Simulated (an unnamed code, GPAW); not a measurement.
# Ballistic transport through cyanobenzenedithiol between two Pd chains, from relaxation to T(E)

Aim: the conductance of cyanobenzenedithiol between two Pd chains after relaxation, and whether geometry, basis or functional moves it most.

Main program and level: GPAW 26.7.0 and the unnamed code; unnamed-code plane waves; relaxation of the junction with the lead ends held, in the first sound run; inputs show where later runs differ.

### 1. Set-up

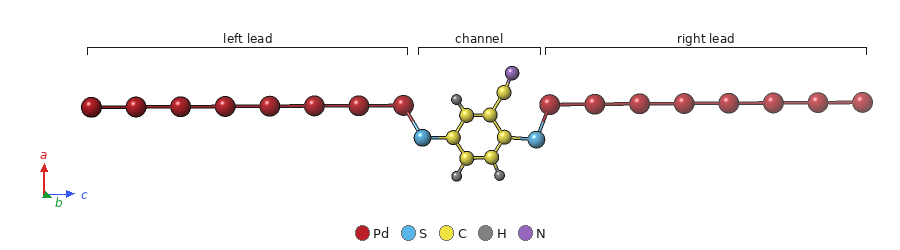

The cell as given, from the side, with the c axis across the page (palladium red, sulfur blue, carbon yellow, hydrogen grey, nitrogen purple).

The cell holds 29 atoms: 16 Pd, 2 S, 7 C, 3 H and 1 N. Its edges and angles: a = 14.263 Å, b = 9.175 Å, c = 45.735 Å, α = 90.0°, β = 90.0°, γ = 90.0°. Regions: left lead, 8 atoms (8 Pd); channel, 13 atoms (2 S, 7 C, 3 H and 1 N); right lead, 8 atoms (8 Pd). Vacuum lies along a and b. The structure is stacked along c, and the current runs across the ab planes.

### 2. Relaxing the atoms

Transmission follows bond lengths closely, so the atoms between the held lead ends are relaxed first, from a slightly shaken start that lets symmetry break.

Contents of input.yaml:

```yaml
crystal:
  lattice:
    - [14.2628593472, 0.0, 0.0]
    - [0.0, 9.1747842069, 0.0]
    - [0.0, 0.0, 45.7352221203]
  atoms:
    - { symbol: Pd, position: [0.5, 0.5, 0.0273312327] }
    - { symbol: Pd, position: [0.5, 0.5, 0.0819936982] }
    - { symbol: Pd, position: [0.5, 0.5, 0.1366561637] }
    - { symbol: Pd, position: [0.5, 0.5, 0.1913186292] }
    - { symbol: Pd, position: [0.5, 0.5, 0.2459810946] }
    - { symbol: Pd, position: [0.5, 0.5, 0.3006435601] }
    - { symbol: Pd, position: [0.4991757547, 0.5001632313, 0.3551976691] }
    - { symbol: Pd, position: [0.4996466991, 0.5002047434, 0.4098204359] }
    - { symbol: S, position: [0.377819464, 0.6456083636, 0.4299934669] }
    - { symbol: C, position: [0.3774870885, 0.6385724715, 0.4679050511] }
    - { symbol: H, position: [0.5262059797, 0.6351636778, 0.4718848658] }
    - { symbol: H, position: [0.2261176846, 0.637224454, 0.4720809303] }
    - { symbol: C, position: [0.4644986893, 0.6411398474, 0.4842131492] }
    - { symbol: C, position: [0.2966141047, 0.6478014731, 0.4841598937] }
    - { symbol: C, position: [0.4648517156, 0.6286513941, 0.5133834614] }
    - { symbol: C, position: [0.2996762603, 0.6434511342, 0.5148204361] }
    - { symbol: H, position: [0.2280834539, 0.6352573838, 0.5247210044] }
    - { symbol: C, position: [0.5525715005, 0.634110888, 0.530119062] }
    - { symbol: C, position: [0.3776298137, 0.6337335539, 0.5305638141] }
    - { symbol: "N", position: [0.6283440706, 0.6317632033, 0.5401080097] }
    - { symbol: S, position: [0.3674971196, 0.6337071412, 0.5699060676] }
    - { symbol: Pd, position: [0.4989694947, 0.5007557647, 0.5891157637] }
    - { symbol: Pd, position: [0.4995598343, 0.5023790311, 0.6443768879] }
    - { symbol: Pd, position: [0.5, 0.5, 0.6993564399] }
    - { symbol: Pd, position: [0.5, 0.5, 0.7540189054] }
    - { symbol: Pd, position: [0.5, 0.5, 0.8086813708] }
    - { symbol: Pd, position: [0.5, 0.5, 0.8633438363] }
    - { symbol: Pd, position: [0.5, 0.5, 0.9180063018] }
    - { symbol: Pd, position: [0.5, 0.5, 0.9726687673] }
kpoints:
  mp_grid: { grid: [1, 1, 2] }
hamiltonian:
  xc: pbe
scf:
  occupations: { method: fermi_dirac, width: 0.1 }
relax:
  f_tol: 0.03
  max_steps: 80
  constraints: [{ sites: [0, 1, 2, 3, 4, 5, 23, 24, 25, 26, 27, 28] }]
```

Command:

```console
> dft run input.yaml --threads 4 --pin off --max-ram 8192MiB --backend cpu --events-out ev --progress --plain --runs-dir out
```

Numbers of over 12 decimals in the logs are rounded to 6 here.

What it wrote:

```text
Engine: dft, aarch64-unknown-linux-gnu
Pseudopotentials: kind: paw
Pseudopotential: Pd, paw, valence charge 18, recommended cutoff 420 eV (normal), Pd.paw
Pseudopotential: S, paw, valence charge 6, recommended cutoff 420 eV (normal), S.paw
Pseudopotential: C, paw, valence charge 4, recommended cutoff 420 eV (normal), C.paw
Pseudopotential: H, paw, valence charge 1, recommended cutoff 420 eV (normal), H.paw
Pseudopotential: N, paw, valence charge 5, recommended cutoff 420 eV (normal), N.paw
Functional definition: PBE
  parameter kappa = 0.804
  parameter beta = 0.066725
  exchange = pbe_x(kappa = kappa, mu = beta*pi^2/3)
  correlation = pbe_c(beta = beta)
Crystal: 29 atoms, lattice volume = 5984.850 Å³
Basis set: ecut = 420 eV, 116965 PW (Γ), exchange–correlation on 192×128×640 points (8 copies of the dense FFT grid, shifted against one another)
Bands: 202, of which v1, the nominal top of the filled ones, is band 168 counted from 1 (167 counted from 0)
Symmetry: 1 space group operations
Space group: P1 (ITA 1), of the structure as read, at distance tolerance 1.8e-4 Å
k-points: 2
Non-local potential: Pd, projectors of the file, l = 0: 2, l = 1: 2, l = 2: 2, l = 3: 1
Non-local potential: S, projectors of the file, l = 0: 2, l = 1: 2, l = 2: 2
Non-local potential: C, projectors of the file, l = 0: 2, l = 1: 2, l = 2: 1
Non-local potential: H, projectors of the file, l = 0: 2, l = 1: 1
Non-local potential: N, projectors of the file, l = 0: 2, l = 1: 2, l = 2: 1
PAW form: soft (Blöchl's): semilocal exchange-correlation on the pseudo side does not see the compensation charge
PAW one-centre angular grid: Pd, 590 points (default); XC on 64 Gauss nodes
PAW one-centre angular grid: S, 110 points (default); XC on 64 Gauss nodes
PAW one-centre angular grid: C, 110 points (default); XC on 64 Gauss nodes
PAW one-centre angular grid: H, 110 points (default); XC on 64 Gauss nodes
PAW one-centre angular grid: N, 110 points (default); XC on 64 Gauss nodes
Initial density: superposition of atomic densities (neutral atoms: chi_scale 0, normalization atom), corrected by the library's trained network
Initial wavefunctions: pseudopotential atomic-orbital guess
Functional: x = pbe(κ = 0.804, μ = 0.219515), c = pbe(β = 0.066725)
SCF iter   1: F=—  HF=-115516.753165 eV  |F-HF|=—  |Δ(HF+E_count)|=         —  Δρ=5.34e-3  dr2=7.67e0  ethr=1.77e-3  ⟨swp⟩=12.0  Hψ=2263  notcnv=0  defer=24
preconditioner: auto → LDOS  [metal: Δε(μ)=0.074 eV  Ē_g=5.091 eV  σ=0.100 eV  W_gap=0.18  n_scr=502 (ndim 8)  ℏωp=6.9 eV  f_vac=0.832  D(μ)=49.04/eV (n_scr^D=186)  β→1.0]
SCF iter   2: F=—  HF=-115516.493267 eV  |F-HF|=—  |Δ(HF+E_count)|=   2.60e-1  Δρ=2.70e-3  dr2=5.32e-1  ethr=1.77e-3  ⟨swp⟩=2.0  Hψ=491  notcnv=0  defer=25
SCF iter   3: F=—  HF=-115516.592124 eV  |F-HF|=—  |Δ(HF+E_count)|=   9.89e-2  Δρ=1.75e-3  dr2=2.86e-1  ethr=1.58e-4  ⟨swp⟩=3.0  Hψ=635  notcnv=0  defer=25
SCF iter   4: F=—  HF=-115516.563806 eV  |F-HF|=—  |Δ(HF+E_count)|=   2.83e-2  Δρ=6.22e-4  dr2=4.62e-2  ethr=8.51e-5  ⟨swp⟩=2.0  Hψ=700  notcnv=0  defer=25
SCF iter   5: F=—  HF=-115516.563615 eV  |F-HF|=—  |Δ(HF+E_count)|=   1.90e-4  Δρ=2.40e-4  dr2=8.30e-3  ethr=1.37e-5  ⟨swp⟩=2.0  Hψ=457  notcnv=0  defer=25
SCF iter   6: F=—  HF=-115516.566937 eV  |F-HF|=—  |Δ(HF+E_count)|=   3.32e-3  Δρ=1.31e-4  dr2=2.04e-3  ethr=2.47e-6  ⟨swp⟩=1.0  Hψ=379  notcnv=0  defer=25
SCF iter   7: F=—  HF=-115516.567143 eV  |F-HF|=—  |Δ(HF+E_count)|=   2.06e-4  Δρ=7.29e-5  dr2=5.95e-4  ethr=6.07e-7  ⟨swp⟩=1.0  Hψ=379  notcnv=0  defer=25
SCF iter   8: F=—  HF=-115516.567459 eV  |F-HF|=—  |Δ(HF+E_count)|=   3.16e-4  Δρ=4.15e-5  dr2=1.92e-4  ethr=1.77e-7  ⟨swp⟩=2.0  Hψ=394  notcnv=0  defer=25
SCF iter   9: F=—  HF=-115516.567509 eV  |F-HF|=—  |Δ(HF+E_count)|=   4.99e-5  Δρ=1.88e-5  dr2=2.64e-5  ethr=5.72e-8  ⟨swp⟩=2.0  Hψ=575  notcnv=0  defer=25
SCF iter  10: F=-115516.567580 eV  HF=-115516.567536 eV  |F-HF|=4.39e-5  |Δ(HF+E_count)|=   2.72e-5  Δρ=7.75e-6  dr2=6.06e-6  ethr=6.70e-9  ⟨swp⟩=4.0  Hψ=1233  notcnv=0
SCF 1 converged in 10 iterations: F = -115516.567580 eV  dr2 = 6.06e-6
  greatest PAW one-centre occupation: 1.000 electrons in one spin orbital (limit 2), on the Pd atom at site 21 (counted from 0), in its partial waves of l = 0
relax step   1: F+E_penalty+E_count = -115516.56757961 eV  Δ(F+E_penalty+E_count) = +0.000e0 eV  max|allowed force component| = 4.531e0 eV/Å  Δτ_max = 0.0000 Å  (10 SCF iters, dr2 threshold 2.25e-5 eV, accepted)
Initial density: handed on by an earlier stage of this run
Initial wavefunctions: those handed on with the density
iter 1 solved again at ethr=8.14e-4 eV; its pass at ethr=3.10e-3 eV (dr2=2.74e0 eV) is discarded
SCF iter   1: F=—  HF=-115517.616050 eV  |F-HF|=—  |Δ(HF+E_count)|=         —  Δρ=5.75e-3  dr2=2.73e0  ethr=8.14e-4  ⟨swp⟩=1.0  Hψ=1562  notcnv=0  defer=25
preconditioner: auto → LDOS  [metal: Δε(μ)=0.034 eV  Ē_g=5.146 eV  σ=0.100 eV  W_gap=0.09  n_scr=502 (ndim 8)  ℏωp=6.9 eV  f_vac=0.831  D(μ)=52.85/eV (n_scr^D=204)  β→1.0]
SCF iter   2: F=—  HF=-115517.462258 eV  |F-HF|=—  |Δ(HF+E_count)|=   1.54e-1  Δρ=2.95e-3  dr2=6.24e-1  ethr=8.12e-4  ⟨swp⟩=3.0  Hψ=892  notcnv=0  defer=25
SCF iter   3: F=—  HF=-115517.299756 eV  |F-HF|=—  |Δ(HF+E_count)|=   1.63e-1  Δρ=9.87e-4  dr2=9.03e-2  ethr=1.86e-4  ⟨swp⟩=3.0  Hψ=1005  notcnv=0  defer=25
SCF iter   4: F=—  HF=-115517.293782 eV  |F-HF|=—  |Δ(HF+E_count)|=   5.97e-3  Δρ=5.56e-4  dr2=2.75e-2  ethr=2.69e-5  ⟨swp⟩=3.0  Hψ=587  notcnv=0  defer=25
SCF iter   5: F=—  HF=-115517.290780 eV  |F-HF|=—  |Δ(HF+E_count)|=   3.00e-3  Δρ=1.89e-4  dr2=4.94e-3  ethr=8.18e-6  ⟨swp⟩=2.0  Hψ=485  notcnv=0  defer=25
SCF iter   6: F=—  HF=-115517.291878 eV  |F-HF|=—  |Δ(HF+E_count)|=   1.10e-3  Δρ=1.13e-4  dr2=1.59e-3  ethr=1.47e-6  ⟨swp⟩=1.0  Hψ=379  notcnv=0  defer=25
SCF iter   7: F=—  HF=-115517.292403 eV  |F-HF|=—  |Δ(HF+E_count)|=   5.26e-4  Δρ=4.89e-5  dr2=2.66e-4  ethr=4.72e-7  ⟨swp⟩=2.0  Hψ=381  notcnv=0  defer=25
SCF iter   8: F=—  HF=-115517.292522 eV  |F-HF|=—  |Δ(HF+E_count)|=   1.19e-4  Δρ=2.46e-5  dr2=6.56e-5  ethr=7.93e-8  ⟨swp⟩=2.0  Hψ=453  notcnv=0  defer=25
SCF iter   9: F=-115517.292572 eV  HF=-115517.292556 eV  |F-HF|=1.57e-5  |Δ(HF+E_count)|=   3.36e-5  Δρ=9.70e-6  dr2=1.13e-5  ethr=1.95e-8  ⟨swp⟩=4.0  Hψ=1100  notcnv=0
SCF 2 converged in 9 iterations: F = -115517.292572 eV  dr2 = 1.13e-5
  greatest PAW one-centre occupation: 0.999 electrons in one spin orbital (limit 2), on the Pd atom at site 22 (counted from 0), in its partial waves of l = 0
[...]
relax step  25: F+E_penalty+E_count = -115518.14402965 eV  Δ(F+E_penalty+E_count) = -6.293e-3 eV  max|allowed force component| = 1.290e-1 eV/Å  Δτ_max = 0.1464 Å  (12 SCF iters, accepted)
relax step  26: F+E_penalty+E_count = -115518.14665319 eV  Δ(F+E_penalty+E_count) = -2.624e-3 eV  max|allowed force component| = 7.943e-2 eV/Å  Δτ_max = 0.0498 Å  (8 SCF iters, dr2 threshold 1.06e-6 eV, accepted)
relax step  27: F+E_penalty+E_count = -115518.14887719 eV  Δ(F+E_penalty+E_count) = -2.224e-3 eV  max|allowed force component| = 4.387e-2 eV/Å  Δτ_max = 0.0872 Å  (9 SCF iters, dr2 threshold 2.39e-6 eV, accepted)
relax step  28: F+E_penalty+E_count = -115518.14984637 eV  Δ(F+E_penalty+E_count) = -9.692e-4 eV  max|allowed force component| = 4.866e-2 eV/Å  Δτ_max = 0.0587 Å  (11 SCF iters, accepted)
relax step  29: F+E_penalty+E_count = -115518.15015903 eV  Δ(F+E_penalty+E_count) = -3.127e-4 eV  max|allowed force component| = 4.867e-2 eV/Å  Δτ_max = 0.0655 Å  (11 SCF iters, accepted)
relax step  30: F+E_penalty+E_count = -115518.15063031 eV  Δ(F+E_penalty+E_count) = -4.713e-4 eV  max|allowed force component| = 3.766e-2 eV/Å  Δτ_max = 0.0261 Å  (8 SCF iters, dr2 threshold 2.37e-6 eV, accepted)
SCF iter   1: F=—  HF=-115518.151624 eV  |F-HF|=—  |Δ(HF+E_count)|=         —  Δρ=5.23e-4  dr2=9.69e-3  ethr=5.36e-5  ⟨swp⟩=5.0  Hψ=949  notcnv=0  defer=12
preconditioner: auto → LDOS  [metal: Δε(μ)=0.016 eV  Ē_g=5.223 eV  σ=0.100 eV  W_gap=0.04  n_scr=502 (ndim 8)  ℏωp=6.9 eV  f_vac=0.833  D(μ)=51.06/eV (n_scr^D=188)  β→1.0]
SCF iter   2: F=—  HF=-115518.150215 eV  |F-HF|=—  |Δ(HF+E_count)|=   1.41e-3  Δρ=2.13e-4  dr2=3.31e-3  ethr=2.89e-6  ⟨swp⟩=2.0  Hψ=770  notcnv=0  defer=12
SCF iter   3: F=—  HF=-115518.149880 eV  |F-HF|=—  |Δ(HF+E_count)|=   3.36e-4  Δρ=9.84e-5  dr2=7.50e-4  ethr=9.86e-7  ⟨swp⟩=3.0  Hψ=683  notcnv=0  defer=12
SCF iter   4: F=—  HF=-115518.149845 eV  |F-HF|=—  |Δ(HF+E_count)|=   3.47e-5  Δρ=2.58e-5  dr2=6.27e-5  ethr=2.23e-7  ⟨swp⟩=3.0  Hψ=578  notcnv=0  defer=12
SCF iter   5: F=—  HF=-115518.150722 eV  |F-HF|=—  |Δ(HF+E_count)|=   8.77e-4  Δρ=1.15e-5  dr2=1.55e-5  ethr=1.86e-8  ⟨swp⟩=2.0  Hψ=645  notcnv=0  defer=12
SCF iter   6: F=—  HF=-115518.150761 eV  |F-HF|=—  |Δ(HF+E_count)|=   3.92e-5  Δρ=6.27e-6  dr2=4.69e-6  ethr=4.63e-9  ⟨swp⟩=2.0  Hψ=553  notcnv=0  defer=12
SCF iter   7: F=—  HF=-115518.150778 eV  |F-HF|=—  |Δ(HF+E_count)|=   1.73e-5  Δρ=2.82e-6  dr2=8.58e-7  ethr=1.39e-9  ⟨swp⟩=2.0  Hψ=534  notcnv=0  defer=12
SCF iter   8: F=—  HF=-115518.150780 eV  |F-HF|=—  |Δ(HF+E_count)|=   2.44e-6  Δρ=1.11e-6  dr2=1.63e-7  ethr=2.55e-10  ⟨swp⟩=2.0  Hψ=577  notcnv=0  defer=12
SCF iter   9: F=-115518.150781 eV  HF=-115518.150781 eV  |F-HF|=2.71e-7  |Δ(HF+E_count)|=   2.62e-7  Δρ=6.37e-7  dr2=4.94e-8  ethr=2.98e-11  ⟨swp⟩=4.0  Hψ=1266  notcnv=0
smearing: bands 167 to 168 share 1.962 electrons (they would hold 2.000 with every lower band full and every higher one empty; bands counted from 0; each is filled to between 0.4605 and 0.5214 of a full level; at each k-point the levels lie within 2.4e-2 eV, against a smearing width of 0.1000 eV). The entropy term TS of this state is 1.6181 eV
SCF 31 converged in 9 iterations: F = -115518.150781 eV  dr2 = 4.94e-8
relax step  31: F+E_penalty+E_count = -115518.15078100 eV  Δ(F+E_penalty+E_count) = -1.507e-4 eV  max|allowed force component| = 1.439e-2 eV/Å  Δτ_max = 0.0165 Å  (9 SCF iters, accepted)
SCF converged after 9 iterations
Free energy (F): -115518.150781 eV
Harris-Foulkes:  -115518.150781 eV  (|F-HF|=2.71e-7)
Internal energy: -115516.532730 eV  (E = F + TS)
E sigma→0 (E₀):  -115517.341756 eV
Entropy (-TS):   -1.618051 eV (-55.795 meV/atom)
Fermi energy:    -4.010132 eV
--- Per-component energies (eV) ---
  E_band       = -9285.314701
  E_kinetic    = 9239.757939
  E_local      = -128321.919924  (includes V_loc(G=0)·N_el)
  E_nonlocal   = 3819.014520
  E_hartree    = 57694.110587
  E_xc         = -3261.042368
  E_vxc        = -4008.781798  (∫ρ·V_xc dr)
  E_paw        = -62061.635500  (= ΣΔE_a)
  E_vpaw       = -5401.610597  (= ΣTr[D̂ρ^β])
  E_aug_tail   = -0.000629  (compensation charges beyond the density's cutoff)
  E_ewald      = 7375.182644
  E_smearing   = -1.618051  (= −TS)
  E_closure    = -0.000000  (closes the sum)
  Σ components = -115518.150781   (vs F -115518.150781, Δ=0.00e0)
--- Forces (eV/Å), atoms counted from 1 ---
  atom   1  Pd    -0.00036882     0.00002640    -0.00051244
  atom   2  Pd     0.00162155    -0.00067277     0.00046512
  atom   3  Pd     0.00165087    -0.00114387     0.02192773
  atom   4  Pd     0.00088145     0.00014825     0.00885816
  atom   5  Pd     0.00252076     0.00072628    -0.00834198
  atom   6  Pd    -0.00836348     0.00550513     0.32891259
  atom   7  Pd    -0.00047471     0.00031419     0.00091349
  atom   8  Pd    -0.00517136     0.00209579     0.00489669
  atom   9  S      0.00621925     0.00016813    -0.00678520
  atom  10  C     -0.00067680    -0.00325742     0.00232816
  atom  11  H      0.00028532    -0.00083492     0.00097554
  atom  12  H      0.00010647    -0.00117533    -0.00055003
  atom  13  C     -0.00153866     0.00189894    -0.00332923
  atom  14  C      0.00335531     0.00241911    -0.00232361
  atom  15  C     -0.00151405     0.00308352     0.00800331
  atom  16  C      0.00568063    -0.00026803     0.01076593
  atom  17  H     -0.00075079     0.00011507    -0.00176484
  atom  18  C      0.00388906    -0.00219138     0.00322243
  atom  19  C     -0.00548353    -0.00394459    -0.01439472
  atom  20  N     -0.00468653     0.00363489     0.00211990
  atom  21  S      0.00521624    -0.00046062     0.00079453
  atom  22  Pd    -0.00578534     0.00006662    -0.00572341
  atom  23  Pd     0.00201200    -0.00050044     0.00068939
  atom  24  Pd    -0.01213563    -0.02481173    -0.42648903
  atom  25  Pd     0.01671327     0.00748114     0.09491962
  atom  26  Pd     0.00002854     0.00624429     0.00847058
  atom  27  Pd    -0.00301487     0.00252638    -0.01615891
  atom  28  Pd     0.00075467     0.00157963    -0.01289725
  atom  29  Pd    -0.00098654     0.00120647     0.00102580
  max |Σ_I F_I| component: 2.09e-5 eV/Å
--- Relaxed structure (31 steps of the walk, 30 accepted, 0 SCFs on fresh bases) ---
  F+E_penalty+E_count = -115518.15078100 eV   max|allowed force component| = 1.439e-2 eV/Å
  atoms:
    - { symbol: Pd, position: [0.5, 0.5, 0.0273312327] }
    - { symbol: Pd, position: [0.5, 0.5, 0.0819936982] }
    - { symbol: Pd, position: [0.5, 0.5, 0.1366561637] }
    - { symbol: Pd, position: [0.5, 0.5, 0.1913186292] }
    - { symbol: Pd, position: [0.5, 0.5, 0.2459810946] }
    - { symbol: Pd, position: [0.5, 0.5, 0.3006435601] }
    - { symbol: Pd, position: [0.493063, 0.509186, 0.358262] }
    - { symbol: Pd, position: [0.520687, 0.496164, 0.417243] }
    - { symbol: S, position: [0.434555, 0.568091, 0.455628] }
    - { symbol: C, position: [0.449431, 0.533871, 0.493283] }
    - { symbol: H, position: [0.595994, 0.469820, 0.496427] }
    - { symbol: H, position: [0.303432, 0.592052, 0.499291] }
    - { symbol: C, position: [0.531516, 0.491722, 0.508428] }
    - { symbol: C, position: [0.367528, 0.559165, 0.510486] }
    - { symbol: C, position: [0.530939, 0.477655, 0.539095] }
    - { symbol: C, position: [0.366427, 0.542116, 0.540561] }
    - { symbol: H, position: [0.301467, 0.560040, 0.552605] }
    - { symbol: C, position: [0.613226, 0.432886, 0.554955] }
    - { symbol: C, position: [0.447944, 0.500417, 0.555913] }
    - { symbol: N, position: [0.688536, 0.390004, 0.562526] }
    - { symbol: S, position: [0.441686, 0.455301, 0.593716] }
    - { symbol: Pd, position: [0.595479, 0.424187, 0.602286] }
    - { symbol: Pd, position: [0.484668, 0.537581, 0.641746] }
    - { symbol: Pd, position: [0.5, 0.5, 0.6993564399] }
    - { symbol: Pd, position: [0.5, 0.5, 0.7540189054] }
    - { symbol: Pd, position: [0.5, 0.5, 0.8086813708] }
    - { symbol: Pd, position: [0.5, 0.5, 0.8633438363] }
    - { symbol: Pd, position: [0.5, 0.5, 0.9180063018] }
    - { symbol: Pd, position: [0.5, 0.5, 0.9726687673] }
```

The job ended after 48 min (4 threads of Arm Neoverse N1, shared host; peak memory 6.7 GiB).

(Part 1 of 4 ends here.)

[Logs are printed without paths, hosts, clocks, repeated set-up lines and the standing remarks that a program may print on its own settings, such as how far it seeks lower states.]

[Hosts, paths, dates, database ids (printed as entryN), source tags and the programs' standing remarks are cut or masked in the printed files.]
